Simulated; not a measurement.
# Geometry relaxation of BN2H8F

- system: BN2H8F
- method: RKS PBE-D4/6-31G*

The input holds or restrains some coordinates. It belongs to a series of runs on one base structure; here: pulled along the bonds that form and break, towards end B. Figures and captions count atoms from 1; the log counts them from 0 in places.

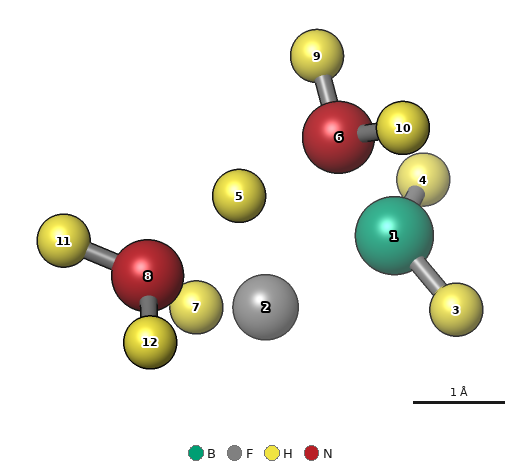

*The starting structure (ball-and-stick view, seen at a tilt; atoms are numbered from 1 in the order of the input).*

Input file:
```yaml
crystal:
  periodic: [false, false, false]
  atoms:
    - { symbol: B, position_ang: [-1.3119, -0.6331, -0.5249] }
    - { symbol: F, position_ang: [0.0613, -0.6718, -1.4891] }
    - { symbol: H, position_ang: [-1.9477, 0.2637, -0.9198] }
    - { symbol: H, position_ang: [-1.7168, -1.7283, -0.4907] }
    - { symbol: H, position_ang: [0.5555, 0.445, 0.6812] }
    - { symbol: "N", position_ang: [-0.5746, -0.1763, 1.0523] }
    - { symbol: H, position_ang: [0.9092, 0.0534, -1.0285] }
    - { symbol: "N", position_ang: [1.555, 0.8046, -0.135] }
    - { symbol: H, position_ang: [-0.375, -1.01, 1.584] }
    - { symbol: H, position_ang: [-1.215, 0.4172, 1.556] }
    - { symbol: H, position_ang: [2.4697, 0.4568, 0.1] }
    - { symbol: H, position_ang: [1.5903, 1.7787, -0.3855] }
basis:
  gaussian: { orbitals: "6-31G*" }
hamiltonian:
  xc: pbe
  dispersion: d4
relax:
  f_tol: 0.15
  max_steps: 25
  restrain:
    - { distance: [0, 5], at: 1.55, k: 30.0 }
    - { distance: [4, 7], at: 1.02, k: 30.0 }
    - { distance: [6, 1], at: 0.88, k: 30.0 }
    - { distance: [0, 1], at: 2.71, k: 30.0 }
    - { distance: [4, 5], at: 2.32, k: 30.0 }
    - { distance: [6, 7], at: 2.32, k: 30.0 }
```

Hardware: 2 threads of Arm Neoverse V2, 24 GiB of memory available, shared host.

Launch command:
```bash
dft run input.yaml --threads 2 --pin off --max-ram 3072MiB --backend cpu --events-out ev --progress --plain --runs-dir out
```

Output:
```
The last accepted step is kept in [file] (removed where the run ends without a failure and the disk answers)
Engine: dft, aarch64-unknown-linux-gnu
Functional definition: PBE
  parameter kappa = 0.804
  parameter beta = 0.06672455060314922
  exchange = pbe_x(kappa = kappa, mu = beta*pi^2/3)
  correlation = pbe_c(beta = beta)
1001 factors; their error is unknown
mean field evaluation 1: about -6485.8838 eV, gradient 7.2e1 eV
mean field evaluation 2: about -6467.2195 eV, gradient 1.1e2 eV
mean field evaluation 4: about -6495.9005 eV, gradient 7.4e0 eV
mean field evaluation 8: about -6495.9884 eV, gradient 2.4e-1 eV
mean field evaluation 16: about -6495.9378 eV, gradient 7.3e-5 eV
mean field -6495.93778874 eV, -238.7213106315 hartree, gradient 9.0e-6 eV, S^2 0.000000; 0 other end points of the search recorded, 0 dependent functions left out
the calculation of the forces begins
reference -6495.93781519 eV, -238.7213116034 hartree; 18, 18 occupied and 58, 58 virtual orbitals, 1001 factors
relax step   1: F+E_penalty+E_count = -6496.09315750 eV  Δ(F+E_penalty+E_count) = +0.000e0 eV  max|allowed force component| = 3.159e0 eV/Å  E_restraint = 48.96807827 eV  max|allowed force component, restraints' pulls added| = 3.198e1 eV/Å  Δτ_max = 0.0000 Å  (27 SCF iters, accepted)
  distance B 0 - N 5 = 1.8000 Å
  distance H 4 - N 7 = 1.3396 Å
  distance H 6 - F 1 = 1.2071 Å
  distance B 0 - F 1 = 1.6783 Å
  distance H 4 - N 5 = 1.3420 Å
  distance H 6 - N 7 = 1.3341 Å
these checks for a lower state are left out or cut short: starts, cluster_reference, orbital_swaps, neighbouring_geometries, increment
1001 factors; their error is unknown
mean field -6495.58620003 eV, -238.7083899848 hartree, gradient 1.6e-5 eV, S^2 0.000000; 0 other end points of the search recorded, 0 dependent functions left out
[... from here on the field's lines of each further geometry are left out, up to the last ...]
relax step   2: F+E_penalty+E_count = -6495.73704553 eV  Δ(F+E_penalty+E_count) = +3.561e-1 eV  max|allowed force component| = 3.328e0 eV/Å  E_restraint = 21.04462474 eV  max|allowed force component, restraints' pulls added| = 2.038e1 eV/Å  Δτ_max = 0.1948 Å  (32 SCF iters, accepted)
relax step   3: F+E_penalty+E_count = -6495.41493805 eV  Δ(F+E_penalty+E_count) = +3.221e-1 eV  max|allowed force component| = 4.197e0 eV/Å  E_restraint = 5.21458741 eV  max|allowed force component, restraints' pulls added| = 9.686e0 eV/Å  Δτ_max = 0.1949 Å  (33 SCF iters, accepted)
relax step   4: F+E_penalty+E_count = -6495.54810588 eV  Δ(F+E_penalty+E_count) = -1.332e-1 eV  max|allowed force component| = 2.154e0 eV/Å  E_restraint = 0.45810746 eV  max|allowed force component, restraints' pulls added| = 3.196e0 eV/Å  Δτ_max = 0.1946 Å  (35 SCF iters, accepted)
relax step   5: F+E_penalty+E_count = -6495.73594242 eV  Δ(F+E_penalty+E_count) = -1.878e-1 eV  max|allowed force component| = 1.928e0 eV/Å  E_restraint = 0.15137420 eV  max|allowed force component, restraints' pulls added| = 1.598e0 eV/Å  Δτ_max = 0.1949 Å  (35 SCF iters, accepted)
relax step   6: F+E_penalty+E_count = -6495.78611648 eV  Δ(F+E_penalty+E_count) = -5.017e-2 eV  max|allowed force component| = 1.670e0 eV/Å  E_restraint = 0.10819740 eV  max|allowed force component, restraints' pulls added| = 6.428e-1 eV/Å  Δτ_max = 0.2000 Å  (35 SCF iters, accepted)
relax step   7: F+E_penalty+E_count = -6495.83269681 eV  Δ(F+E_penalty+E_count) = -4.658e-2 eV  max|allowed force component| = 1.938e0 eV/Å  E_restraint = 0.11416415 eV  max|allowed force component, restraints' pulls added| = 2.043e-1 eV/Å  Δτ_max = 0.2000 Å  (35 SCF iters, accepted)
relax step   8: F+E_penalty+E_count = -6495.83286398 eV  Δ(F+E_penalty+E_count) = -1.672e-4 eV  max|allowed force component| = 1.811e0 eV/Å  E_restraint = 0.10783165 eV  max|allowed force component, restraints' pulls added| = 2.410e-1 eV/Å  Δτ_max = 0.1078 Å  (29 SCF iters, accepted)
the calculation of the forces begins
reference -6495.70986401 eV, -238.7129345519 hartree; 18, 18 occupied and 58, 58 virtual orbitals, 1001 factors
relax step   9: F+E_penalty+E_count = -6495.83733942 eV  Δ(F+E_penalty+E_count) = -4.475e-3 eV  max|allowed force component| = 1.855e0 eV/Å  E_restraint = 0.10778636 eV  max|allowed force component, restraints' pulls added| = 3.133e-2 eV/Å  Δτ_max = 0.0373 Å  (29 SCF iters, accepted)
  distance B 0 - N 5 = 1.4790 Å
  distance H 4 - N 7 = 1.0252 Å
  distance H 6 - F 1 = 0.9254 Å
  distance B 0 - F 1 = 2.7079 Å
  distance H 4 - N 5 = 2.3192 Å
  distance H 6 - N 7 = 2.3133 Å
1001 factors; their error is unknown
mean field evaluation 96: about -6495.7098 eV, gradient 2.9e-4 eV
```

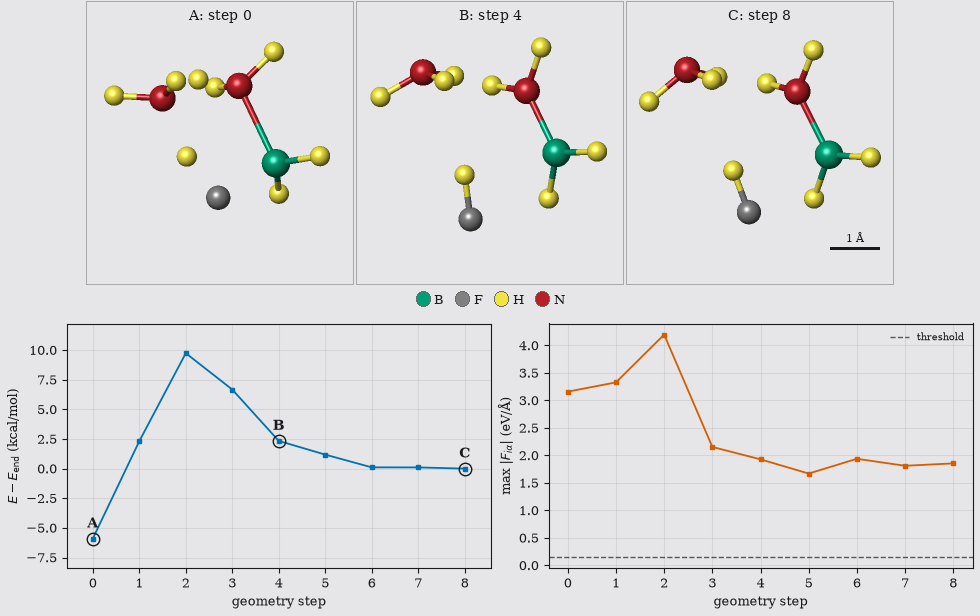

*Frames of the restrained relaxation (ball-and-stick view, seen at a tilt) above the curves, on which the letters mark them (the first geometry is step 0 here and step 1 in the log).*

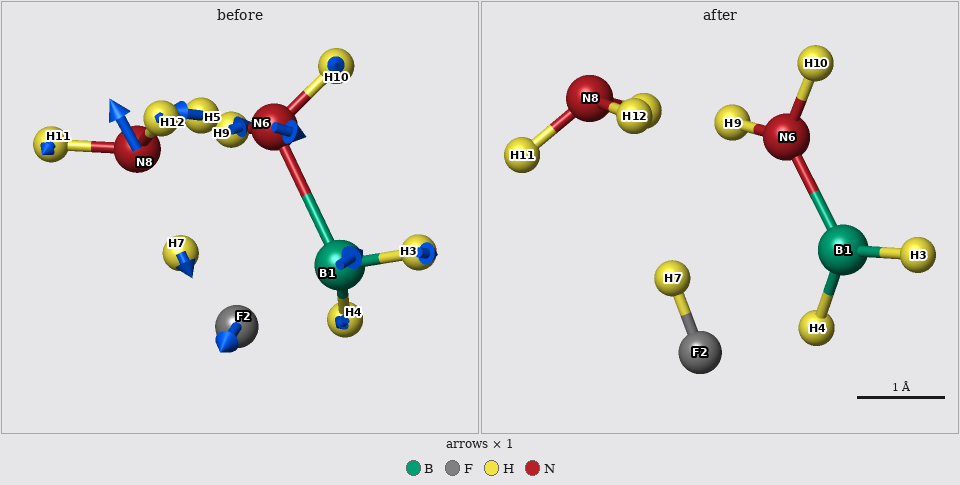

*Before (left) and after (right) the restrained relaxation, at one scale (ball-and-stick view, seen at a tilt). The blue arrows give the displacements, at true length.*

The energy rises by 5.90 kcal/mol in 8 geometry steps. The largest force component goes from 3.2 to 1.9 eV/Å. N8 moves most after the best rigid fit: 0.67 Å. Largest moves by element: N 0.67 Å, F 0.59 Å, H 0.53 Å, B 0.49 Å. Among the contacts that change: B1–N6 1.800 → 1.479 Å, H5–N8 1.340 → 1.025 Å, F2–H7 1.207 → 0.925 Å, B1–H3 1.168 → 1.202 Å. New bonds form: F2–H7 (1.21 → 0.93 Å), H5–N8 (1.34 → 1.03 Å). Among the angles that change: B1–N6–H9 109.5° → 121.9°, H3–B1–N6 108.9° → 117.4°, H4–B1–N6 110.7° → 117.8°. (Atoms are counted from 1 in the order of the input.)

```
mean field -6495.70983592 eV, -238.7129335198 hartree, gradient 1.8e-5 eV, S^2 0.000000; 1 other end points of the search recorded, 0 dependent functions left out
the calculation of the forces begins
reference -6495.70986401 eV, -238.7129345519 hartree; 18, 18 occupied and 58, 58 virtual orbitals, 1001 factors
Total energy: -6495.83736751 eV, -238.7176202193 hartree
Atom 0 at    -1.668452    -0.739384    -0.204670 Å, force     0.958281     0.611304     1.810408 eV/Å
Atom 1 at     0.374680    -0.552403    -1.972052 Å, force    -0.632000    -0.721171    -0.964667 eV/Å
Atom 2 at    -2.236547     0.111018    -0.836472 Å, force     0.006164     0.008181    -0.006233 eV/Å
Atom 3 at    -1.660191    -1.906059    -0.486237 Å, force     0.014477    -0.016852    -0.003039 eV/Å
Atom 4 at     1.063004     0.582236     0.609628 Å, force    -0.143894    -0.088134     0.049749 eV/Å
Atom 5 at    -1.021343    -0.329421     1.060428 Å, force    -0.910664    -0.577397    -1.854621 eV/Å
Atom 6 at     0.773743    -0.061489    -1.296699 Å, force     0.686496     0.819276     1.141905 eV/Å
Atom 7 at     1.913337     1.093742     0.351949 Å, force    -0.000379    -0.032079    -0.181618 eV/Å
Atom 8 at    -0.656920    -1.010247     1.724355 Å, force     0.008060     0.000374     0.015767 eV/Å
Atom 9 at    -1.146950     0.598910     1.461359 Å, force    -0.003509    -0.007406    -0.001414 eV/Å
Atom 10 at     2.590878     0.432931    -0.040714 Å, force    -0.001285     0.006610    -0.005001 eV/Å
Atom 11 at     1.674761     1.780065    -0.370874 Å, force     0.018252    -0.002708    -0.001236 eV/Å
Dipole moment:     0.142167     0.137577     0.380119 e Å
```

Trajectory as extended XYZ (Å, eV, eV/Å), 9 frames, from step=1 to step=9:
```
12
Properties=species:S:1:pos:R:3:forces:R:3 step=1 energy=-6496.09316
B    -1.3119   -0.6331   -0.5249    3.1312   0.7654   1.3409
F     0.0613   -0.6718   -1.4891   -1.5844  -0.4738   0.4794
H    -1.9477    0.2637   -0.9198   -0.5965   0.7495  -0.1815
H    -1.7168   -1.7283   -0.4907   -0.2919  -0.8730   0.0546
H     0.5555    0.4450    0.6812    0.1132  -0.0064  -0.1076
N    -0.5746   -0.1763    1.0523   -0.1543  -0.1412  -3.1594
H     0.9092    0.0534   -1.0285    1.3186   1.4724   1.4611
N     1.5550    0.8046   -0.1350   -2.3461  -1.8734  -0.8500
H    -0.3750   -1.0100    1.5840    0.0099  -0.5155   0.5061
H    -1.2150    0.4172    1.5560   -0.4481   0.3331   0.4780
H     2.4697    0.4568    0.1000    0.7178  -0.1596   0.1543
H     1.5903    1.7787   -0.3855    0.1305   0.7225  -0.1759
12
Properties=species:S:1:pos:R:3:forces:R:3 step=2 energy=-6495.73705
B    -1.4165   -0.6204   -0.3976    2.3219   0.5155   2.6244
F     0.1856   -0.6933   -1.5988   -0.7117  -0.1134   0.3129
H    -1.9641    0.2764   -0.9189   -0.4128   0.5909  -0.1931
H    -1.7294   -1.7444   -0.4864   -0.1383  -0.7982  -0.3395
H     0.7189    0.5353    0.6255    1.4355   0.7050  -0.7391
N    -0.7146   -0.2537    1.0402   -0.5932  -0.2474  -3.3283
H     0.8386   -0.0387   -1.1484    0.4735   0.5318   0.6955
N     1.5998    0.8772   -0.0175   -2.7558  -1.9114  -0.3887
H    -0.3861   -1.0269    1.6004   -0.2619  -0.4794   0.3714
H    -1.2364    0.4192    1.5749   -0.3308   0.3949   0.4904
H     2.4993    0.4627    0.1102    0.8489  -0.1436   0.4400
H     1.6050    1.8066   -0.3836    0.1246   0.9553   0.0542
12
Properties=species:S:1:pos:R:3:forces:R:3 step=3 energy=-6495.41494
B    -1.5448   -0.6124   -0.2510    1.4088  -0.1354   1.5295
F     0.3036   -0.7134   -1.7213   -3.3625  -4.0567  -3.1140
H    -1.9666    0.2831   -0.9217   -0.3768   0.2504   0.2741
H    -1.7284   -1.7585   -0.4972   -0.0060  -0.3824  -0.3433
H     0.8750    0.6263    0.6026   -1.8691  -0.6816   1.3423
N    -0.8539   -0.3245    1.0394   -0.9261  -0.2095  -1.7666
H     0.7801   -0.1322   -1.2784    3.4767   4.1968   3.3309
N     1.6440    0.9510    0.1016    1.3854   0.2110  -1.8377
H    -0.3914   -1.0342    1.6050   -0.4697  -0.2464   0.0508
H    -1.2393    0.4297    1.5849    0.1969   0.6029   0.3641
H     2.5151    0.4600    0.1184    0.5105  -0.1447   0.2098
H     1.6065    1.8250   -0.3824    0.0320   0.5955  -0.0401
12
Properties=species:S:1:pos:R:3:forces:R:3 step=4 energy=-6495.54811
B    -1.6486   -0.6340   -0.1872    1.3085  -0.2317   0.8182
F     0.3659   -0.7905   -1.8888   -1.2718  -1.9567  -1.6664
H    -1.9930    0.2840   -0.8962   -0.4238   0.0110   0.4732
H    -1.7311   -1.7803   -0.5222   -0.0381  -0.1055  -0.1767
H     0.9371    0.6772    0.6389   -1.2656  -0.6121   0.4817
N    -0.9879   -0.3836    1.0853   -0.7699   0.4622  -0.8829
H     0.7680   -0.1678   -1.3694    1.4537   2.1537   1.9064
N     1.7419    1.0560    0.2115    1.1199   0.4942  -0.6362
H    -0.4225   -1.0488    1.6203   -0.6183  -0.1210  -0.0368
H    -1.2179    0.4700    1.6053    0.4755  -0.0742  -0.1251
H     2.5566    0.4646    0.1050   -0.0341   0.0590  -0.1158
H     1.6316    1.8531   -0.4026    0.0641  -0.0789  -0.0397
12
Properties=species:S:1:pos:R:3:forces:R:3 step=5 energy=-6495.73594
B    -1.5903   -0.6603   -0.2202    0.1154   0.3826   1.9282
F     0.4761   -0.7968   -1.9821   -0.1628  -0.0652   0.0007
H    -2.1064    0.2843   -0.8099    0.3361  -0.3344   0.2549
H    -1.7246   -1.8048   -0.5622    0.2376   0.0418  -0.1052
H     0.9475    0.6700    0.5824   -0.1438  -0.1639  -0.0716
N    -1.0398   -0.4068    1.1274   -0.4958   0.5214  -1.5426
H     0.7188   -0.1541   -1.3278    0.3107   0.2706   0.2452
N     1.8057    1.1268    0.2787    0.2602   0.1183  -0.0148
H    -0.5776   -1.1122    1.7199   -0.4113   0.3109  -0.2552
H    -1.1248    0.5364    1.5691    0.2310  -0.9702  -0.3428
H     2.5617    0.4695    0.0567   -0.3503   0.2125  -0.1367
H     1.6536    1.8479   -0.4321    0.0730  -0.3245   0.0399
12
Properties=species:S:1:pos:R:3:forces:R:3 step=6 energy=-6495.78612
B    -1.7316   -0.7096   -0.1965    1.3602   0.3850   1.6697
F     0.4457   -0.7739   -1.8022   -0.4355  -0.6302  -0.5449
H    -2.2790    0.2193   -0.7323    0.0287  -0.0203  -0.0777
H    -1.7982   -1.8530   -0.5698   -0.0654   0.0844   0.0907
H     1.0240    0.6772    0.4961   -0.1266  -0.1061   0.0555
N    -0.9582   -0.3985    1.0335   -1.3636  -0.6636  -1.6260
H     0.8540   -0.0943   -1.3087    0.4724   0.7455   0.6479
N     1.8970    1.1795    0.3077    0.0390  -0.0086  -0.1090
H    -0.7204   -1.1454    1.6941    0.1050   0.2151  -0.1847
H    -1.1072    0.5006    1.4866    0.0476   0.0482   0.1304
H     2.6206    0.5161    0.0152   -0.0674   0.0445  -0.0439
H     1.7531    1.8820   -0.4236    0.0056  -0.0940  -0.0081
12
Properties=species:S:1:pos:R:3:forces:R:3 step=7 energy=-6495.83270
B    -1.6710   -0.7093   -0.2030    1.0021   0.4315   1.8324
F     0.4083   -0.6323   -1.9385   -0.5882  -0.7810  -0.9555
H    -2.1890    0.1724   -0.8337   -0.0292   0.0201   0.0165
H    -1.6979   -1.8722   -0.4914   -0.0156  -0.0447  -0.0860
H     1.0117    0.6086    0.5094   -0.1894  -0.0273   0.1409
N    -1.0189   -0.3595    1.0739   -0.9109  -0.5684  -1.9379
H     0.7723   -0.1058   -1.2707    0.6530   0.8947   1.0709
N     1.8801    1.1277    0.3415    0.0268  -0.0824  -0.2066
H    -0.6640   -1.0727    1.7068   -0.0014  -0.0296   0.0466
H    -1.1214    0.5501    1.5108    0.0231   0.2043   0.0705
H     2.5771    0.4670   -0.0148    0.0689  -0.0082   0.0033
H     1.7128    1.8259   -0.3903   -0.0391  -0.0090   0.0049
12
Properties=species:S:1:pos:R:3:forces:R:3 step=8 energy=-6495.83286
B    -1.6667   -0.7426   -0.2028    0.9295   0.8292   1.7486
F     0.3824   -0.5797   -1.9662   -0.6096  -0.7431  -0.9588
H    -2.2135    0.1349   -0.8215    0.0202  -0.0733  -0.0407
H    -1.6725   -1.9030   -0.5085   -0.0047  -0.0191   0.0685
H     1.0615    0.5704    0.5970   -0.1623  -0.0802   0.0309
N    -1.0202   -0.3368    1.0639   -0.8843  -0.6753  -1.8112
H     0.7656   -0.0738   -1.2926    0.6759   0.8443   1.1273
N     1.9002    1.1018    0.3450    0.0384  -0.0022  -0.1234
H    -0.6888   -1.0246    1.7375    0.0694   0.0007   0.0265
H    -1.1118    0.5992    1.4579   -0.0653  -0.0408  -0.0300
H     2.6012    0.4617   -0.0367    0.0154  -0.0248  -0.0265
H     1.6626    1.7923   -0.3730   -0.0226  -0.0153  -0.0112
12
Properties=species:S:1:pos:R:3:forces:R:3 step=9 energy=-6495.83734
B    -1.6685   -0.7394   -0.2047    0.9583   0.6113   1.8104
F     0.3747   -0.5524   -1.9721   -0.6320  -0.7212  -0.9647
H    -2.2365    0.1110   -0.8365    0.0062   0.0082  -0.0062
H    -1.6602   -1.9061   -0.4862    0.0145  -0.0169  -0.0030
H     1.0630    0.5822    0.6096   -0.1439  -0.0881   0.0497
N    -1.0213   -0.3294    1.0604   -0.9107  -0.5774  -1.8546
H     0.7737   -0.0615   -1.2967    0.6865   0.8193   1.1419
N     1.9133    1.0937    0.3519   -0.0004  -0.0321  -0.1816
H    -0.6569   -1.0102    1.7244    0.0081   0.0004   0.0158
H    -1.1469    0.5989    1.4614   -0.0035  -0.0074  -0.0014
H     2.5909    0.4329   -0.0407   -0.0013   0.0066  -0.0050
H     1.6748    1.7801   -0.3709    0.0183  -0.0027  -0.0012
```

Key numbers:

```json
{"quantity": "outcome", "value": "converged under the restraints of the input"}
{"quantity": "total energy", "value": "−6495.8374 eV"}
{"quantity": "mean-field energy", "value": "−6495.7099 eV"}
{"quantity": "largest force (length of the vector) at the end, held atoms and coordinates included", "value": "2.145 eV/Å"}
{"quantity": "wall time", "value": "12 s (CPU time 23 s)"}
{"quantity": "peak memory", "value": "0.12 GiB"}
```
